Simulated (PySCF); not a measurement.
**One shape, several levels: C2H2N2Se (SMILES c1nnc[se]1)**

Wanted: a comparison of 4 runs (HF/6-31G**, B3LYP/6-31G*, PBE0/def2-SVP, CCSD(T)/pcseg-1) of C2H2N2Se. Input form: a Python script.

The calculation is run with PySCF 2.14.0.

### Step 1. The system as given

C2H2N2Se: 7 atoms, total charge 0, spin state singlet. SMILES: `c1nnc[se]1`. The shape comes from GFN2-xTB, which is rough for such elements, and wasn't checked as a minimum.

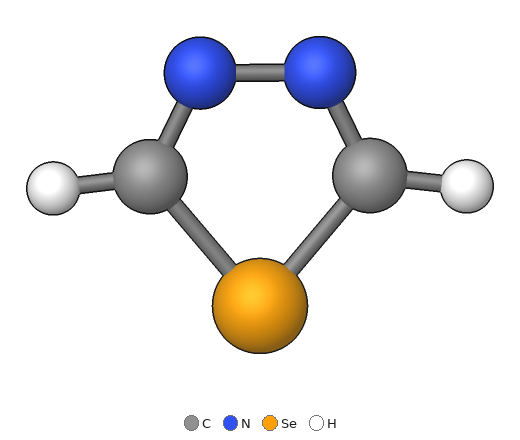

Viewed from a chosen angle; carbon grey, nitrogen blue, selenium orange, hydrogen white.

### Step 2. Energy and forces at HF/6-31G(d,p) (spherical functions) (run 1)

File input.xyz:

```xyz
7

C     -0.569500     0.670540     0.838670
N     -1.007320    -0.496340     0.555310
N     -0.330520    -1.152000    -0.364870
C      0.676680    -0.536580    -0.855130
Se     0.960740     1.187050    -0.139120
H     -1.037250     1.298940     1.574450
H      1.307170    -0.971610    -1.609320
```

File input.py:

```python
import pyscf.grad
from pyscf import gto, scf

molecule = gto.Mole()
molecule.atom = 'input.xyz'
molecule.spin = 0
molecule.max_memory = 1860
molecule.basis = '6-31g**'
molecule.charge = 0
molecule.verbose = 3
molecule.build()

mf = scf.RHF(molecule)
mf.conv_tol = 1e-10
mf.kernel()
if not mf.converged:
    mf = mf.newton().run(mf.mo_coeff, mf.mo_occ)

etot = mf.e_tot
print('E = %.10f Eh' % etot)
grad = mf.Gradients().kernel()
mf.analyze()
```

Launch:

```
$ OMP_NUM_THREADS=1 python input.py
```

What it wrote:

```text
converged SCF energy = -2585.27144894243
[... 19 lines left out ...]
MO #8   energy= -11.3205251226873  occ= 2
[... 8 lines left out ...]
MO #17  energy= -2.65793537441185  occ= 2
[... 8 lines left out ...]
MO #26  energy= -0.588679148232644 occ= 2
[... 8 lines left out ...]
MO #35  energy= 0.207357968243747  occ= 0
[... 8 lines left out ...]
MO #44  energy= 0.630244453047756  occ= 0
[... 8 lines left out ...]
MO #53  energy= 0.977788444384384  occ= 0
[... 8 lines left out ...]
MO #62  energy= 1.16562052194762   occ= 0
[... 8 lines left out ...]
MO #71  energy= 1.90762706695763   occ= 0
[... 8 lines left out ...]
MO #80  energy= 2.5619089505278    occ= 0
[... 8 lines left out ...]
MO #89  energy= 3.1764311099158    occ= 0
[... 8 lines left out ...]
MO #98  energy= 5.04868334018185   occ= 0
[... 8 lines left out ...]
Dipole moment(X, Y, Z, Debye):  2.12805,  2.62062, -0.30178
```

Run time: 19 s. Hardware: 1 thread of Intel Xeon at 2.70GHz, shared host; peak memory 0.21 GiB.

### Step 3. Energy and gradient at B3LYP/6-31G(d) (spherical functions) (run 2)

File calc.py:

```python
from pyscf import gto, dft

mol = gto.Mole()
mol.atom = '''
C     -1.076199     1.267137     1.584857
N     -1.903559    -0.937947     1.049384
N     -0.624592    -2.176964    -0.689504
C      1.278740    -1.013989    -1.615962
Se     1.815535     2.243199    -0.262899
H     -1.960118     2.454641     2.975279
H      2.470193    -1.836077    -3.041174
'''
mol.max_memory = 1860
mol.charge = 0
mol.verbose = 4
mol.basis = '6-31g*'
mol.unit = 'bohr'
mol.build()

calc0 = dft.RKS(mol)
calc0.xc = 'b3lyp'
calc0.conv_tol = 1e-10
calc0.grids.level = 5
calc0.kernel()
if not calc0.converged:
    calc0 = calc0.newton().run(calc0.mo_coeff, calc0.mo_occ)

etot = calc0.e_tot
print('E = %.10f Eh' % etot)
grad = calc0.nuc_grad_method().kernel()
dip = calc0.dip_moment()
pop, q = calc0.mulliken_pop()
```

Launch:

```
$ OMP_NUM_THREADS=1 python calc.py
```

What it wrote:

```text
PySCF version 2.14.0

[... 77 lines left out ...]
converged SCF energy = -2588.1488892662
[... 15 lines left out ...]
Dipole moment(X, Y, Z, Debye):  1.79891,  2.21488, -0.25477
[... 61 lines left out ...]
pop of  4 Se 5s           0.28215
pop of  4 Se 2px          1.99970
pop of  4 Se 2py          1.99968
pop of  4 Se 2pz          1.99972
pop of  4 Se 3px          1.99482
pop of  4 Se 3py          1.99459
pop of  4 Se 3pz          1.99491
pop of  4 Se 4px          1.06071
pop of  4 Se 4py          1.03687
pop of  4 Se 4pz          1.05003
pop of  4 Se 5px          0.27091
pop of  4 Se 5py          0.21811
pop of  4 Se 5pz          0.30818
pop of  4 Se 3dxy         1.38339
pop of  4 Se 3dyz         1.38393
pop of  4 Se 3dz^2        1.38380
pop of  4 Se 3dxz         1.38418
pop of  4 Se 3dx2-y2      1.38456
pop of  4 Se 4dxy         0.58539
pop of  4 Se 4dyz         0.58546
pop of  4 Se 4dz^2        0.58561
pop of  4 Se 4dxz         0.58530
pop of  4 Se 4dx2-y2      0.58513
pop of  4 Se 5dxy         0.04737
pop of  4 Se 5dyz         0.05069
pop of  4 Se 5dz^2        0.04529
pop of  4 Se 5dxz         0.05038
pop of  4 Se 5dx2-y2      0.06266
pop of  5 H 1s            0.52576
pop of  5 H 2s            0.27931
pop of  6 H 1s            0.52568
pop of  6 H 2s            0.27940
 ** Mulliken atomic charges  **
charge of    0C =     -0.06433
charge of    1N =     -0.17084
charge of    2N =     -0.17082
charge of    3C =     -0.06434
charge of    4Se =      0.08048
charge of    5H =      0.19493
charge of    6H =      0.19492
```

It took 47 s on 1 thread of Intel Xeon at 2.70GHz, shared host; peak memory 0.9 GiB.

Run 3 isn't shown in full; the table further down has it.

### Step 4. The energy at CCSD(T)/pcseg-1 (run 4)

File run.py:

```python
from pyscf import gto, cc

mol = gto.M(
    atom='''
C     -0.569500     0.670540     0.838670
N     -1.007320    -0.496340     0.555310
N     -0.330520    -1.152000    -0.364870
C      0.676680    -0.536580    -0.855130
Se     0.960740     1.187050    -0.139120
H     -1.037250     1.298940     1.574450
H      1.307170    -0.971610    -1.609320
''',
    max_memory=1860,
    basis='pcseg-1',
    verbose=4,
)

mf = mol.RHF()
mf.conv_tol = 1e-10
mf.kernel()
if not mf.converged:
    mf = mf.newton().run(mf.mo_coeff, mf.mo_occ)

mycc = cc.CCSD(mf, frozen=13)
mycc.kernel()
e_t = mycc.ccsd_t()
e_tot = mycc.e_tot + e_t
print('E = %.10f Eh' % e_tot)
dip = mf.dip_moment()
pop, q = mf.mulliken_pop()
```

Launch:

```
$ OMP_NUM_THREADS=1 python run.py
```

What it wrote:

```text
PySCF version 2.14.0

[... 65 lines left out ...]
converged SCF energy = -2585.20196969762
[... 12 lines left out ...]
Init t2, MP2 energy = -2585.91664802083  E_corr(MP2) -0.714678323211673
[... 15 lines left out ...]
CCSD converged
[... 3 lines left out ...]
Dipole moment(X, Y, Z, Debye):  2.31690,  2.85292, -0.32847
[... 62 lines left out ...]
pop of  4 Se 2px          1.99956
pop of  4 Se 2py          1.99955
pop of  4 Se 2pz          1.99956
pop of  4 Se 3px          1.99630
pop of  4 Se 3py          1.99617
pop of  4 Se 3pz          1.99617
pop of  4 Se 4px          0.62829
pop of  4 Se 4py          0.61519
pop of  4 Se 4pz          0.61178
pop of  4 Se 5px          0.75798
pop of  4 Se 5py          0.69052
pop of  4 Se 5pz          0.78522
pop of  4 Se 3dxy         2.00303
pop of  4 Se 3dyz         2.00271
pop of  4 Se 3dz^2        2.00252
pop of  4 Se 3dxz         2.00290
pop of  4 Se 3dx2-y2      2.00298
pop of  4 Se 4dxy         0.01772
pop of  4 Se 4dyz         0.02882
pop of  4 Se 4dz^2        0.01798
pop of  4 Se 4dxz         0.02886
pop of  4 Se 4dx2-y2      0.04898
pop of  5 H 1s            0.76549
pop of  5 H 2s            0.05269
pop of  5 H 2px           0.00551
pop of  5 H 2py           0.00665
pop of  5 H 2pz           0.00977
pop of  6 H 1s            0.76536
pop of  6 H 2s            0.05269
pop of  6 H 2px           0.00704
pop of  6 H 2py           0.00491
pop of  6 H 2pz           0.00997
 ** Mulliken atomic charges  **
charge of    0C =      0.17618
charge of    1N =     -0.26071
charge of    2N =     -0.26066
charge of    3C =      0.17600
charge of    4Se =     -0.15071
charge of    5H =      0.15988
charge of    6H =      0.16002
```

Wall time 70 s (1 thread of Intel Xeon at 2.70GHz, shared host); peak memory 0.54 GiB.

### Step 5. The series

```csv
run,level,integration grid,task,frozen core orbitals,energy (Eh),dipole moment (D) of the reference,HOMO energy (eV),LUMO energy (eV),wall time
1,HF/6-31G** (spherical functions),–,gradient,–,-2585.271449,3.39,-10.46,2.54,19 s
2,B3LYP/6-31G* (spherical functions),5,gradient,–,-2588.148889,2.86,-7.04,-1.40,47 s
3,PBE0/def2-SVP,5,gradient,–,-2587.491966,3.15,-7.36,-1.44,48 s
4,CCSD(T)/pcseg-1,–,energy,13,-2585.964604,3.69,-10.73,2.16,70 s
```

### Step 6. Outcome

| quantity | value |
| --- | --- |
| run 4: total energy | -2585.96460 Eh |
| run 4: dipole moment (Hartree–Fock density) | 3.69 D |
| run 4: HOMO energy (Hartree–Fock orbitals) | -10.73 eV |
| run 4: LUMO energy (Hartree–Fock orbitals) | 2.16 eV |
| run 4: HOMO–LUMO gap (Hartree–Fock orbitals) | 12.89 eV |
| run 4: correlation energy (13 core orbitals frozen) | -762.6 mEh |
| run 4: (T) correction | -34.00 mEh |
| run 4: T1 diagnostic | 0.016 |

**Reading.** Among the runs that give it from their own density at one geometry, the dipole moment runs from 2.86 D (B3LYP/6-31G*) to 3.39 D (HF/6-31G**). Basis or surroundings differ between these two runs. Among the runs that give it from their own density at one geometry, the HOMO–LUMO gap runs from 5.65 eV (B3LYP/6-31G*) to 13.00 eV (HF/6-31G**). Totals of different functionals can't be ranked against each other. All runs together took 3.1 min, the longest 70 s.
